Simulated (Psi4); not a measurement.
**Property calculation, with input and output: SnH₄**

The run: property calculation of SnH₄, SMILES [H][Sn]([H])([H])[H]. Method and program: B3LYP*/def2-TZVP, RKS, core potentials def2, ddPCM solvent toluene (Psi4 1.11).

The geometry comes from this level: GFN2-xTB.

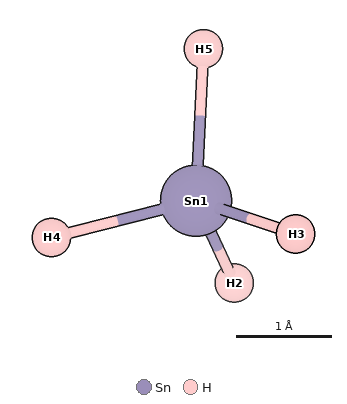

Fig. 1: The input geometry (ball-and-stick view, seen at a tilt; atoms are numbered from 1 in the order of the input). Sticks mark near contacts. Bond lengths as drawn: H–Sn 1.64 Å.

Key numbers:

```csv
quantity,value
outcome,converged
total energy,−216.689921 hartree
solvation energy,−0.000532 hartree
basis functions,74
HOMO,−8.74 eV
LUMO,0.62 eV
dipole moment,0.01 D
hardware,"1 thread of INTEL XEON PLATINUM @ 2.30GHz (Emerald Rapids), 24 GiB of memory available, shared host"
wall time,4.2 s
peak memory,0.45 GiB
```

Input file (input.dat):
```
memory 1600 MB

molecule molecule1 {
  Sn    -0.000990    -0.000230    -0.000480
  H      0.011990    -0.018470     1.638220
  H      1.540690     0.010760    -0.554870
  H     -0.779740     1.342080    -0.527140
  H     -0.771950    -1.334140    -0.555740
  units angstrom
  symmetry c1
}

set basis def2-TZVP
set scf_type df
set ddx true
set ddx_model pcm
set ddx_solvent toluene
set ddx_radii_set uff

e_tot, wfn = energy('b3lyps', return_wfn=True)
oeprop(wfn, 'LOWDIN_CHARGES', 'QUADRUPOLE', 'MAYER_INDICES', title='B3LYPS')
print_variables()
```

Run as:
```bash
psi4 input.dat output.dat -n 1
```

Output:
```
Psi4 1.11 release

  PCM or DDX continuum solvation does not make use of molecular symmetry: further calculations in C1 point group.

   => Loading Basis Set <=

    Name: DEF2-TZVP
    Role: ORBITAL
    Keyword: BASIS

    !!!  WARNING: ECP capability is in beta. Please check occupations closely.  !!!

         ---------------------------------------------------------
                                   SCF
                              RKS Reference
                        1 Threads,   1525 MiB Core
         ---------------------------------------------------------

  ==> Geometry <==

    Molecular point group: c1
    Full point group: C1

    Geometry (in Angstrom), charge = 0, multiplicity = 1:

       Center              X                  Y                   Z               Mass
    ------------   -----------------  -----------------  -----------------  -----------------
         SN          -0.000040253312    -0.000009351780    -0.000019435437   119.902201630000
         H            0.012939746688    -0.018249351780     1.638680564563     1.007825032230
         H            1.541639746688     0.010980648220    -0.554409435437     1.007825032230
         H           -0.778790253312     1.342300648220    -0.526679435437     1.007825032230
         H           -0.771000253312    -1.333919351780    -0.555279435437     1.007825032230

  Running in c1 symmetry.

  Rotational constants: A =      2.33826  B =      2.33704  C =      2.33461 [cm^-1]
  Rotational constants: A =  70099.12594  B =  70062.71890  C =  69989.89717 [MHz]
  Nuclear repulsion =   29.608922089692939

  Charge       = 0
  Multiplicity = 1
  Electrons    = 26
  Nalpha       = 13
  Nbeta        = 13

  ==> Algorithm <==

  SCF Algorithm Type is DF.
  DIIS enabled.
  MOM disabled.
  Fractional occupation disabled.
  Guess Type is SAD.
  Energy threshold   = 1.00e-06
  Density threshold  = 1.00e-06
  Integral threshold = 1.00e-12

  ==> Primary Basis <==

  Basis Set: DEF2-TZVP
    Blend: DEF2-TZVP
    Number of shells: 32
    Number of basis functions: 74
    Number of Cartesian functions: 83
    Spherical Harmonics?: true
    Max angular momentum: 3

  Core potential: DEF2-TZVP
    Number of shells: 4
    Number of ECP primitives: 18
    Number of ECP core electrons: 28
    Max angular momentum: 3

  ==> DFT Potential <==

   => LibXC <=

    Version 7.1.2

   => Composite Functional: B3LYPS <=

    B3LYPs Hyb-GGA Exchange-Correlation Functional

    Deriv               =              1
    GGA                 =           TRUE
    Meta                =          FALSE

    Exchange Hybrid     =           TRUE
    MP2 Hybrid          =          FALSE

   => Exchange Functionals <=

    0.1300   Slater exchange
    0.7200         Becke 88

   => Exact (HF) Exchange <=

    0.1500               HF

   => Correlation Functionals <=

    0.1900   Vosko, Wilk & Nusair (VWN5_RPA)
    0.8100   Lee, Yang & Parr

   => LibXC Density Thresholds  <==

    XC_HYB_GGA_XC_B3LYPS:  1.00E-15

   => Molecular Quadrature <=

    Radial Scheme          =       TREUTLER
    Pruning Scheme         =           NONE
    Nuclear Scheme         =       TREUTLER

    Blocking Scheme        =         OCTREE
    BS radius alpha        =              1
    Pruning alpha          =              1
    Radial Points          =             75
    Spherical Points       =            302
    Total Points           =         109497
    Total Blocks           =            888
    Max Points             =            256
    Max Functions          =             74
    Weights Tolerance      =       1.00E-15

   => Loading Basis Set <=

    Name: (DEF2-TZVP AUX)
    Role: JKFIT
    Keyword: DF_BASIS_SCF

  +----------------------------------------------------------------+
  |                                                                |
  |                        888      888 Y8b    d8Y                 |
  |                        888      888  Y8b  d8Y                  |
  |                        888      888   Y8888Y                   |
  |                    .d88888  .d88888    Y88Y                    |
  |                   d88  888 d88  888    d88b                    |
  |                   888  888 888  888   d8888b                   |
  |                   Y88b 888 Y88b 888  d8Y  Y8b                  |
  |                     Y88888   Y88888 d8Y    Y8b                 |
  |                                                                |
  |                              |
  |                         Version: 0.7.0                         |
  |                                                                |
  +----------------------------------------------------------------+
    enable_fmm              = True
    eta                     = 0.1
    fmm_local_lmax          = 6
    fmm_multipole_lmax      = 9
    incore                  = False
    jacobi_n_diis           = 20
    lmax                    = 9
    logfile                 =
    maxiter                 = 100
    n_lebedev               = 302
    n_proc                  = 1
    shift                   = 0.0
    solvent_kappa           = 0.0
    solvent_epsilon         = 2.3741
    solvent_epsilon_optical = 2.232
    tol                     = 1e-08

    DDX numerical integration setup:

    dft_block_scheme     = ATOMIC
    dft_nuclear_scheme   = BECKE
    dft_pruning_scheme   = ROBUST
    dft_radial_points    = 35
    dft_radial_scheme    = BECKE
    dft_spherical_points = 110

    Cavity sphere setup (in Angstrom):

    Charge       X            Y            Z          Radius
    ------   ----------   ----------   ----------   ----------
     22.00    -0.000040    -0.000009    -0.000019     2.415600
      1.00     0.012940    -0.018249     1.638681     1.587300
      1.00     1.541640     0.010981    -0.554409     1.587300
      1.00    -0.778790     1.342301    -0.526679     1.587300
      1.00    -0.771000    -1.333919    -0.555279     1.587300

    Cavity sphere setup (in Bohr):

    Charge       X            Y            Z          Radius
    ------   ----------   ----------   ----------   ----------
     22.00    -0.000076    -0.000018    -0.000037     4.564822
      1.00     0.024453    -0.034486     3.096657     2.999562
      1.00     2.913277     0.020750    -1.047682     2.999562
      1.00    -1.471700     2.536581    -0.995280     2.999562
      1.00    -1.456979    -2.520742    -1.049326     2.999562

  ==> Integral Setup <==

  DFHelper Memory: AOs need 0.014 GiB; user supplied 0.906 GiB.
  SCF_SUBTYPE=INCORE selected. In-core MEM_DF algorithm will be used.
  Using in-core AOs.

  ==> MemDFJK: Density-Fitted J/K Matrices <==

    J tasked:                   Yes
    K tasked:                   Yes
    wK tasked:                   No
    Memory [MiB]:               927
    Algorithm:                 Core
    Schwarz Cutoff:           1E-12
    Mask sparsity (%):       0.0000
    Fitting Condition:        1E-10

   => Auxiliary Basis Set <=

  Basis Set: (DEF2-TZVP AUX)
    Blend: DEF2-UNIVERSAL-JKFIT
    Number of shells: 70
    Number of basis functions: 290
    Number of Cartesian functions: 389
    Spherical Harmonics?: true
    Max angular momentum: 5

  Cached 100.0% of DFT collocation blocks in 0.211 [GiB].

  Minimum eigenvalue in the overlap matrix is 3.8960013683E-03.
  Reciprocal condition number of the overlap matrix is 8.1233939568E-04.
    Using symmetric orthogonalization.

  ==> Pre-Iterations <==

  SCF Guess: Superposition of Atomic Densities via on-the-fly atomic UHF (no occupation information).

 WARNING: Atomic UHF is not converging! Try casting from a smaller basis or call Rob at CCMST.
   -------------------------
    Irrep   Nso     Nmo
   -------------------------
     A         74      74
   -------------------------
    Total      74      74
   -------------------------

  ==> Iterations <==

                           Total Energy        Delta E     RMS |[F,P]|

   @DF-RKS iter SAD:  -215.47529573878558   -2.15475e+02   0.00000e+00
   @DF-RKS iter   1:  -216.50721967264201   -1.03192e+00   8.27774e-03 ADIIS/DIIS
   @DF-RKS iter   2:  -216.52724682385164   -2.00272e-02   9.65649e-03 ADIIS/DIIS
   @DF-RKS iter   3:  -216.68942997241322   -1.62183e-01   3.43888e-04 ADIIS/DIIS
   @DF-RKS iter   4:  -216.68990797986601   -4.78007e-04   5.41243e-05 DIIS
   @DF-RKS iter   5:  -216.68992064663033   -1.26668e-05   9.64564e-06 DIIS
   @DF-RKS iter   6:  -216.68992093223386   -2.85604e-07   2.03479e-06 DIIS
   @DF-RKS iter   7:  -216.68992094084058   -8.60672e-09   1.96258e-07 DIIS
  Energy and wave function converged.

  ==> Post-Iterations <==

   Electrons on quadrature grid:
      Ntotal   =   25.9999997294 ; deviation = -2.706e-07

    Orbital Energies [Eh]
    ---------------------

    Doubly Occupied:

       1A     -5.038334     2A     -3.388350     3A     -3.388340
       4A     -3.388331     5A     -0.995647     6A     -0.995632
       7A     -0.995618     8A     -0.989089     9A     -0.989083
      10A     -0.521651    11A     -0.321571    12A     -0.321533
      13A     -0.321321

    Virtual:

      14A      0.022689    15A      0.022942    16A      0.023692
      17A      0.026654    18A      0.092060    19A      0.092940
      20A      0.093500    21A      0.151753    22A      0.151843
      23A      0.192915    24A      0.288497    25A      0.289318
      26A      0.290707    27A      0.386956    28A      0.428926
      29A      0.429110    30A      0.429204    31A      0.655782
      32A      0.655850    33A      0.655959    34A      0.673889
      35A      0.674234    36A      0.674379    37A      0.876589
      38A      0.876775    39A      0.877267    40A      0.949987
      41A      1.054397    42A      1.054445    43A      1.167436
      44A      1.167549    45A      1.167708    46A      1.650102
      47A      1.650535    48A      1.650823    49A      1.707707
      50A      1.708145    51A      1.785458    52A      1.786522
      53A      1.786871    54A      1.952428    55A      2.205179
      56A      2.249336    57A      2.249977    58A      2.250278
      59A      2.363474    60A      2.363882    61A      2.364031
      62A      2.364324    63A      2.364389    64A      2.364872
      65A      2.719556    66A      2.829499    67A      2.830036
      68A      2.830269    69A      3.546877    70A     36.334902
      71A     36.884009    72A     36.884261    73A     36.884903
      74A    112.855067

    Final Occupation by Irrep:
              A
    DOCC [    13 ]
    NA   [    13 ]
    NB   [    13 ]

  @DF-RKS Final Energy:  -216.68992094084058

   => Energetics <=

    Nuclear Repulsion Energy =             29.6089220896929390
    One-Electron Energy =                -437.4089194794822788
    Two-Electron Energy =                 207.8920572705680740
    DFT Exchange-Correlation Energy =     -16.7814489061056165
    Empirical Dispersion Energy =           0.0000000000000000
    VV10 Nonlocal Energy =                  0.0000000000000000
    DD Solvation Energy =                 -0.0005319155137117
    Total Energy =                       -216.6899209408405795

Computation Completed

Properties will be evaluated at   0.000000,   0.000000,   0.000000 [a0]

Properties computed using the SCF density matrix

 Multipole Moments:

 ------------------------------------------------------------------------------------
     Multipole            Electronic (a.u.)      Nuclear  (a.u.)        Total (a.u.)
 ------------------------------------------------------------------------------------

 L = 1.  Multiply by 2.5417464519 to convert [e a0] to [Debye]
 Dipole X            :         -0.0115709            0.0073764           -0.0041945
 Dipole Y            :         -0.0051081            0.0017137           -0.0033944
 Dipole Z            :         -0.0039456            0.0035615           -0.0003841
 Magnitude           :                                                    0.0054095

 ------------------------------------------------------------------------------------

	total time  =          4 seconds =       0.07 minutes

Properties will be evaluated at   0.000000,   0.000000,   0.000000 [a0]

Properties computed using the B3LYPS density matrix

 Multipole Moments:

 ------------------------------------------------------------------------------------
     Multipole            Electronic (a.u.)      Nuclear  (a.u.)        Total (a.u.)
 ------------------------------------------------------------------------------------

 L = 1.  Multiply by 2.5417464519 to convert [e a0] to [Debye]
 Dipole X            :         -0.0115709            0.0073764           -0.0041945
 Dipole Y            :         -0.0051081            0.0017137           -0.0033944
 Dipole Z            :         -0.0039456            0.0035615           -0.0003841
 Magnitude           :                                                    0.0054095

 L = 2.  Multiply by 1.3450342976 to convert [e a0^2] to [Debye ang]
 Quadrupole XX       :        -34.0808267           12.7764709          -21.3043558
 Quadrupole XY       :          0.0056324           -0.0008086            0.0048238
 Quadrupole XZ       :         -0.0150650            0.0171336            0.0020686
 Quadrupole YY       :        -34.0862375           12.7900025          -21.2962350
 Quadrupole YZ       :          0.0113249           -0.0080592            0.0032658
 Quadrupole ZZ       :        -34.0763686           12.7785923          -21.2977763
 Traceless XX        :          0.0003176           -0.0052177           -0.0049001
 Traceless YY        :         -0.0050932            0.0083140            0.0032207
 Traceless ZZ        :          0.0047756           -0.0030962            0.0016794

 ------------------------------------------------------------------------------------
  Lowdin Charges: (a.u.)
   Center  Symbol    Alpha    Beta     Spin     Total
       1    SN    10.85497 10.85497  0.00000  0.29006
       2     H     0.53620  0.53620  0.00000 -0.07240
       3     H     0.53638  0.53638  0.00000 -0.07277
       4     H     0.53630  0.53630  0.00000 -0.07261
       5     H     0.53615  0.53615  0.00000 -0.07229

  Total alpha = 13.00000, Total beta = 13.00000, Total charge =  0.00000

  Mayer Bond Indices:

  Irrep: 1 Size: 5 x 5

                 1                   2                   3                   4                   5

    1     0.00000000000000     0.94287902242334     0.94276379399363     0.94250765478140     0.94322480231114
    2     0.94287902242334     0.00000000000000     0.01279457556673     0.01292168693123     0.01289782984327
    3     0.94276379399363     0.01279457556673     0.00000000000000     0.01286922388304     0.01286144247629
    4     0.94250765478140     0.01292168693123     0.01286922388304     0.00000000000000     0.01295698985234
    5     0.94322480231114     0.01289782984327     0.01286144247629     0.01295698985234     0.00000000000000

  Atomic Valences:

 #  #
 Irrep: 1
      1:    3.771375273509504
      2:    0.981493114764580
      3:    0.981289035919694
      4:    0.981255555448016
      5:    0.981941064483047

  Variable Map:
  ----------------------------------------------------------------------------
  "CURRENT ENERGY"              =>    -216.689920940841
  "CURRENT REFERENCE ENERGY"    =>    -216.689920940841
  "DD SOLVATION ENERGY"         =>      -0.000531915514
  "DFT FUNCTIONAL TOTAL ENERGY" =>    -216.689389025327
  "DFT TOTAL ENERGY"            =>    -216.689389025327
  "DFT VV10 ENERGY"             =>       0.000000000000
  "DFT XC ENERGY"               =>     -16.781448906106
  "GRID ELECTRONS ALPHA"        =>      12.999999864703
  "GRID ELECTRONS BETA"         =>      12.999999864703
  "GRID ELECTRONS TOTAL"        =>      25.999999729405
  "NUCLEAR REPULSION ENERGY"    =>      29.608922089693
  "ONE-ELECTRON ENERGY"         =>    -437.408919479482
  "PCM POLARIZATION ENERGY"     =>       0.000000000000
  "PE ENERGY"                   =>       0.000000000000
  "SCF ITERATION ENERGY"        =>    -216.689920940841
  "SCF ITERATIONS"              =>       7.000000000000
  "SCF TOTAL ENERGY"            =>    -216.689920940841
  "TWO-ELECTRON ENERGY"         =>     207.892057270568
  "XC GRID RADIAL POINTS"       =>      75.000000000000
  "XC GRID SPHERICAL POINTS"    =>     302.000000000000
  "XC GRID TOTAL POINTS"        =>  109497.000000000000

  Array Variable Map:
  ----------------------------------------------------------------------------
  "B3LYPS DIPOLE"               =>      -0.004194475403 ... -0.000384112520 1 by 3
  "B3LYPS QUADRUPOLE"           =>     -21.304355830493 ... -21.297776297795 1 by 6
  "CURRENT DIPOLE"              =>      -0.004194475403 ... -0.000384112520 1 by 3
  "SCF DIPOLE"                  =>      -0.004194475403 ... -0.000384112520 1 by 3
  "SCF TOTAL ENERGIES"          =>    -215.475295738786 ... -216.689920940841 1 by 8

    Psi4 run time: 0:00:03.36
```

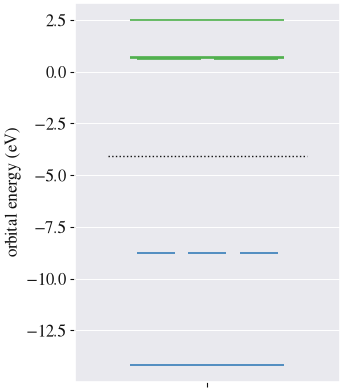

Fig. 2: Orbital energies near the frontier; the dotted line parts filled from empty levels, and levels within 0.02 eV of each other stand side by side. Highest filled −8.74 eV, lowest empty 0.62 eV, 9.36 eV apart.
